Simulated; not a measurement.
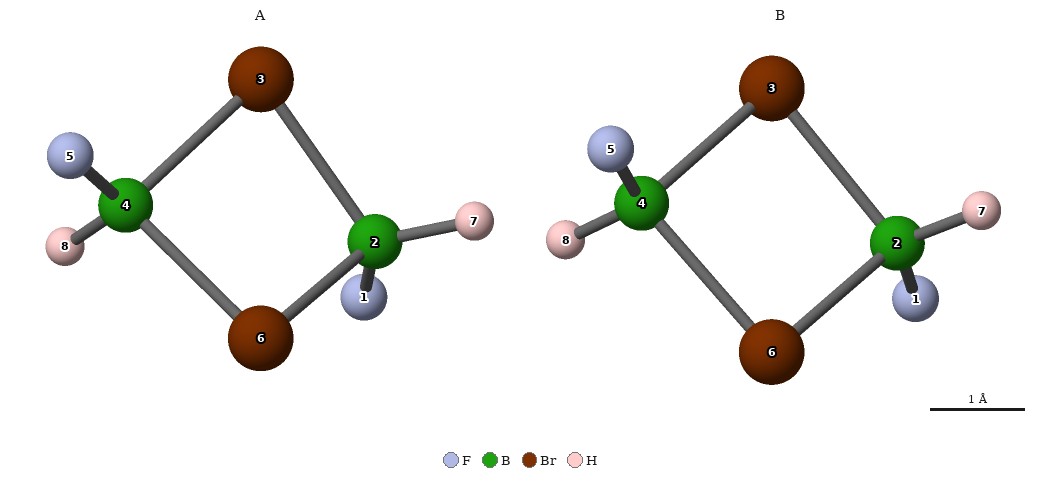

Two geometries of B2H2Br2F2, drawn at one scale. One is the start of a relaxation, the other its converged end. The picture is a ball-and-stick view, seen at a tilt.

The calculation used RKS PBE0-D4/def2-TZVP. Settings: force threshold 0.005 eV/Å; at most 150 steps.

> Which one is relaxed?

Structure B is the relaxed one. The start comes from GFN2-xTB. The atom that moves furthest after the best rigid fit is F1 (0.34 Å). By element the largest moves are F 0.34 Å, Br 0.29 Å, H 0.29 Å, B 0.06 Å. Some distances before and after: B2–Br6 2.124 → 2.149 Å, B2–Br3 2.125 → 2.149 Å, B2–H7 1.170 → 1.188 Å, B4–F5 1.316 → 1.324 Å. Bond angles that change, for instance: Br3–B2–H7 112.0° → 108.2°, F1–B2–H7 119.5° → 122.0°, B2–Br6–B4 82.6° → 84.8°. After 15 geometry steps the energy has fallen by 1.20 kcal/mol. Largest force component: 0.44 eV/Å at the start, 0.0042 eV/Å at the end. The forces were under the threshold at step 7 (counted from 0), but the run went on from there. Cost: 60 s on 8 threads of Arm Neoverse V1, with other jobs on the host.
